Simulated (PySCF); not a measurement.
C$_{6}$H$_{3}$F$_{3}$O: NMR shielding calculation

C$_{6}$H$_{3}$F$_{3}$O, SMILES FC(F)=C(F)c1ccoc1, computed with GIAO PBE/aug-cc-pVDZ NMR shielding, non-relativistic, gas phase (PySCF 2.14.0).

The geometry comes from this level: GFN2-xTB. It belongs to a series of runs on one base structure; here: PBE/aug-cc-pVDZ; grid level 1. Figures and captions count atoms from 1; the log counts them from 0 in places.

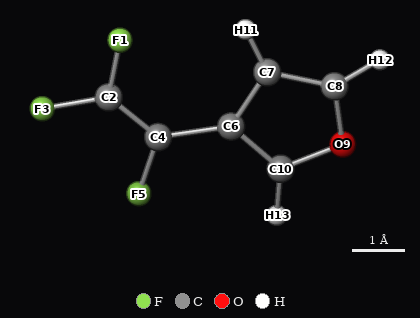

**Figure 1.** The input geometry (ball-and-stick view, seen at an oblique angle; atoms are numbered from 1 in the order of the input). Bond lengths as drawn: C–C 1.33 to 1.44 Å, C–F 1.32 to 1.35 Å, C–H 1.07 Å and C–O 1.33 to 1.34 Å.

## Input
```
{"job": {"kind": "nmr", "xc": "PBE", "basis": "aug-cc-pVDZ", "pop": false, "grid": 1}, "charge": 0, "multiplicity": 1}
F     -1.816506     1.175954     1.562677
C     -2.187280     0.606049     0.422278
F     -3.493844     0.729956     0.241275
C     -1.347174    -0.002551    -0.417434
F     -1.870902    -0.537630    -1.540347
C      0.079573    -0.157744    -0.261042
C      0.919586     0.292217     0.800284
C      2.173630    -0.107778     0.466554
O      2.173135    -0.762910    -0.706163
C      0.915392    -0.794280    -1.146351
H      0.622007     0.831984     1.673562
H      3.114580     0.009443     0.965925
H      0.713415    -1.282225    -2.078945
```

The first line tells a small driver script what to run in PySCF; the rest is the geometry in Å.

Machine: 1 CPU thread, shared host.

Launch command:
```bash
OMP_NUM_THREADS=1 python <driver script> task.json out
```

## Log
```
final grid: 59576 points
cycle   1  E = -604.4530420512  dE =  1.855e+00  |g| = 7.790e-01  |ddm| = 1.631e+01
cycle   2  E = -604.0375565305  dE =  4.155e-01  |g| = 1.633e+00  |ddm| = 6.141e+00
cycle   3  E = -604.5512813044  dE = -5.137e-01  |g| = 2.754e-01  |ddm| = 4.098e+00
cycle   4  E = -604.5649693592  dE = -1.369e-02  |g| = 1.616e-01  |ddm| = 1.032e+00
cycle   5  E = -604.5714917908  dE = -6.522e-03  |g| = 3.205e-02  |ddm| = 4.785e-01
cycle   6  E = -604.5716961997  dE = -2.044e-04  |g| = 1.574e-02  |ddm| = 1.622e-01
cycle   7  E = -604.5717429628  dE = -4.676e-05  |g| = 4.907e-03  |ddm| = 3.577e-02
cycle   8  E = -604.5717481657  dE = -5.203e-06  |g| = 1.363e-03  |ddm| = 1.371e-02
cycle   9  E = -604.5717485299  dE = -3.643e-07  |g| = 4.390e-04  |ddm| = 3.815e-03
cycle  10  E = -604.5717485695  dE = -3.960e-08  |g| = 2.206e-04  |ddm| = 1.514e-03
cycle  11  E = -604.5717485802  dE = -1.065e-08  |g| = 8.671e-05  |ddm| = 7.361e-04
cycle  12  E = -604.5717485820  dE = -1.794e-09  |g| = 2.646e-05  |ddm| = 2.676e-04
cycle  13  E = -604.5717485821  dE = -1.371e-10  |g| = 8.837e-06  |ddm| = 8.520e-05
converged SCF energy = -604.5717485821

GIAO shielding tensors (ppm)
atom      isotropic    diamagn.    paramagn.     s11        s22        s33       span
  0 F      285.413     468.806    -183.393    266.326    282.242    307.670     41.344
  1 C       36.278     242.295    -206.018     -2.669     46.744     64.758     67.427
  2 F      269.617     473.959    -204.342    257.114    275.368    276.368     19.254
  3 C       66.564     256.910    -190.346     35.227     70.643     93.823     58.595
  4 F      356.111     456.015     -99.904    307.974    357.757    402.603     94.629
  5 C       76.974     128.856     -51.882     12.438     67.558    150.927    138.489
  6 C       89.108     232.631    -143.524     11.197     87.538    168.587    157.390
  7 C       55.950     250.679    -194.730     -9.808     61.949    115.708    125.516
  8 O       60.188     398.026    -337.838    -78.740    -13.425    272.728    351.467
  9 C       61.450     251.678    -190.228      1.574     61.481    121.296    119.722
 10 H       24.917      37.519     -12.603     22.195     23.829     28.726      6.531
 11 H       24.067      38.341     -14.275     21.464     24.931     25.805      4.341
 12 H       23.903      44.010     -20.107     20.757     23.493     27.460      6.703
```

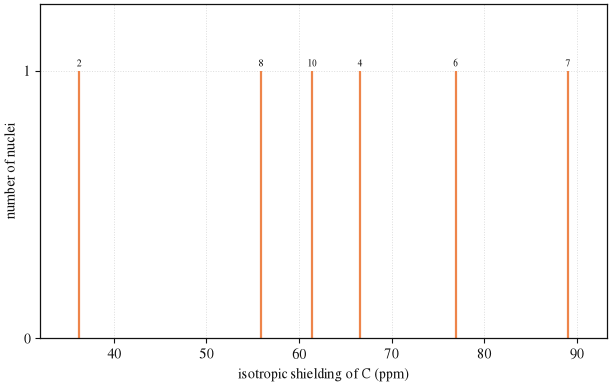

**Figure 2.** Isotropic shieldings of the carbon nuclei in this fixed geometry, labelled by atom number; shielding grows to the right, so chemical shift grows to the left. The least shielded is C2 (36.3 ppm), the most shielded C7 (89.1 ppm).

## Key numbers

| quantity | value |
| --- | --- |
| outcome | converged |
| total energy | −604.571749 hartree |
| HOMO | −5.53 eV |
| LUMO | −1.53 eV |
| dipole moment | 1.56 D |
| isotropic shielding, F | 269.6 to 356.1 ppm |
| isotropic shielding, C | 36.3 to 89.1 ppm |
| isotropic shielding, O | 60.2 ppm |
| isotropic shielding, H | 23.9 to 24.9 ppm |
| wall time | 2 min |
| peak memory | 0.98 GiB |

## Remarks

Settings chosen away from the usual ones: PBE/aug-cc-pVDZ; grid level 1.

Hardware: one thread of Intel Xeon Platinum 8259CL. The machine was shared with other jobs.
